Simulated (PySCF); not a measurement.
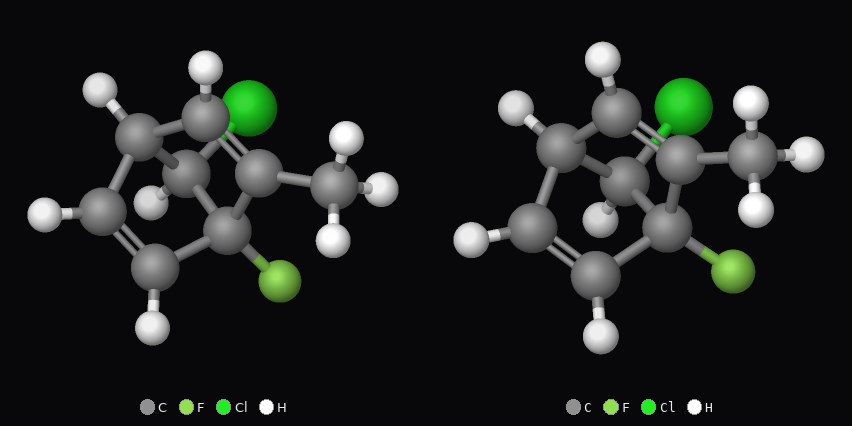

The same structure drawn twice, from different directions.

Computed geometry: GFN2-xTB optimisation. No frequency run is at hand to confirm it as a minimum.

Identify the structure.

The molecule is C8H8ClF. Its SMILES string is `CC1=C[C@@H]2C=C[C@@]1(F)[C@@H]2Cl`. Independent rings (smallest set): 2 of 5 members. Among its groups: alkene, C–F bond, C–Cl bond. The point group is C1. Coordination, clear cases only: 3 C tetrahedral; 4 C trigonal planar.

The parts below concern this one geometry. Atoms keep their numbers from picture to picture.

### Shape

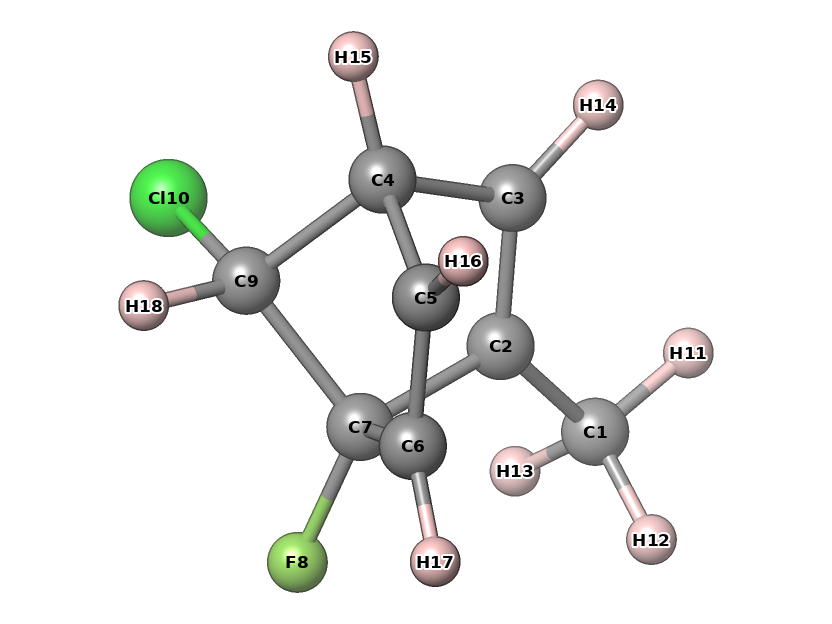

C7 lies behind C6. The molecule seen a little off the C6–C7 bond, C6 in front. Distant atoms are faded towards the background colour. No frequency run is at hand to confirm it as a minimum.

> What is the torsion angle C5–C6–C7–F8? The sign is positive where the front bond must turn clockwise to cover the back bond.

−163°, antiperiplanar (anti).

### NMR shielding

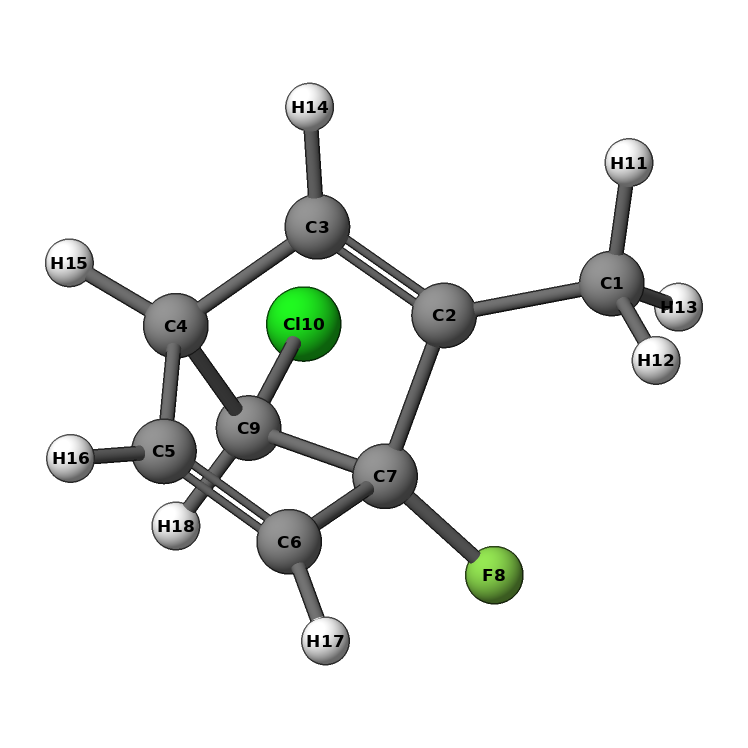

The questions are on isotropic NMR shieldings of the C atoms. No frequency run is at hand to confirm it as a minimum. Method: GIAO PBE0/pcSseg-1 NMR shielding, non-relativistic, gas phase (PySCF 2.14.0).

List the isotropic NMR shieldings of the C atoms.

| atom | σ (ppm) |
| --- | --- |
| C1 | 170.4 |
| C2 | 26.8 |
| C3 | 48.0 |
| C4 | 130.7 |
| C5 | 37.4 |
| C6 | 36.4 |
| C7 | 71.3 |
| C9 | 89.6 |

### Charges

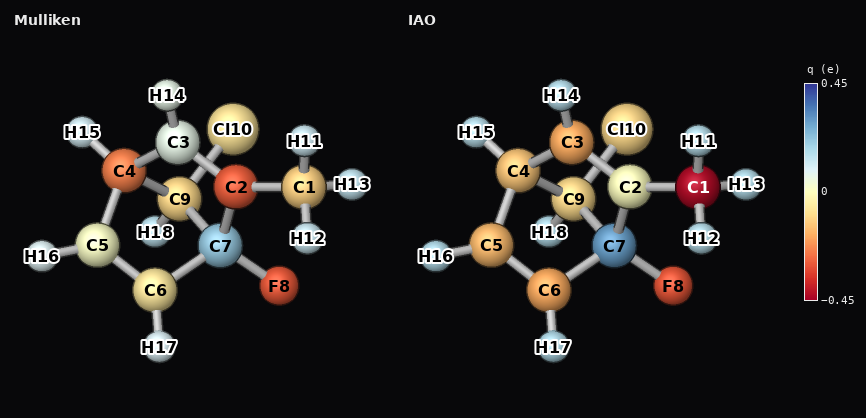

Atomic charges of one calculation by 2 schemes, on one colour scale. No frequency run is at hand to confirm it as a minimum. Method: PBE0/pcSseg-1 (PySCF 2.14.0).

> Which scheme gives the most polar picture (largest mean size of the charges)?

The IAO charges are the largest in size here.

> On which atom do the schemes disagree most?

On C1 (from −0.43 to −0.12 e).

List the charges (e), one line for each set of equivalent atoms.

```tsv
atom	Mulliken	IAO
C1	−0.12	−0.43
C2	−0.29	0.00
C3	0.06	−0.18
C4	−0.24	−0.13
C5	0.01	−0.15
C6	−0.06	−0.18
C7	0.21	0.29
F8	−0.30	−0.30
C9	−0.10	−0.10
Cl10	−0.07	−0.10
H11	0.12	0.15
H12	0.13	0.15
H13	0.14	0.16
H14	0.06	0.16
H15	0.11	0.15
H16	0.09	0.16
H17	0.09	0.17
H18	0.15	0.16
```

### Electronic properties

No frequency run is at hand to confirm it as a minimum. Properties computed with PBE0/pcSseg-1, gas phase (PySCF 2.14.0).

> Estimate the dipole moment.

2.72 D.

> What is the HOMO energy (Kohn–Sham orbital)?

−6.78 eV.

> Give the LUMO energy (Kohn–Sham orbital) at this level.

−0.78 eV.

Mulliken values depend strongly on the basis set and can even reverse the polarity of a bond.

Time and hardware: the PBE0/pcSseg-1 NMR shielding run behind this (18 atoms in its input) took 72 s of wall time on one thread (processor not recorded).
